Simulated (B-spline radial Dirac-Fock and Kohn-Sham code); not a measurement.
Neutral mendelevium. Method: Dirac partial waves in the static Dirac–Fock field with Furness–McCarthy exchange, no polarisation or absorption (computed with a B-spline radial atomic code).

Predict the main features of the following plot. Differential cross section for elastic electron scattering against angle at 50.0 eV and 30.0 keV, computed at the marked angles.

At 50.0 eV the cross section is 124 bohr²/sr at 0°, 0.54 at 90° and 4.1 at 180°, with minima near 70° and 140°; the integral is 46.7 bohr². At 30.0 keV the cross section is 681 bohr²/sr at 0°, 0.0019 at 90° and 0.0025 at 180°, with a minimum near 100°; the integral is 2.11 bohr². The model is rough under about 200 eV.

Here it is:

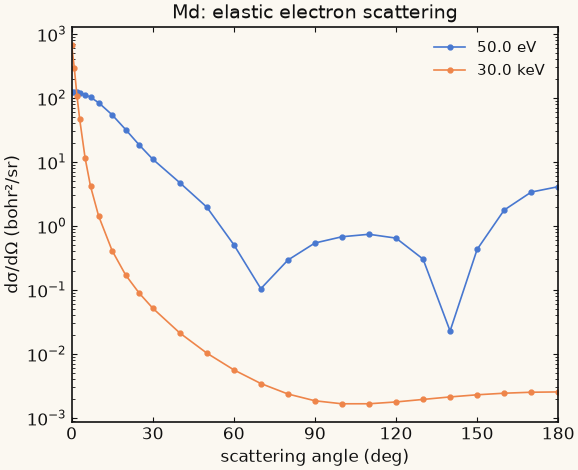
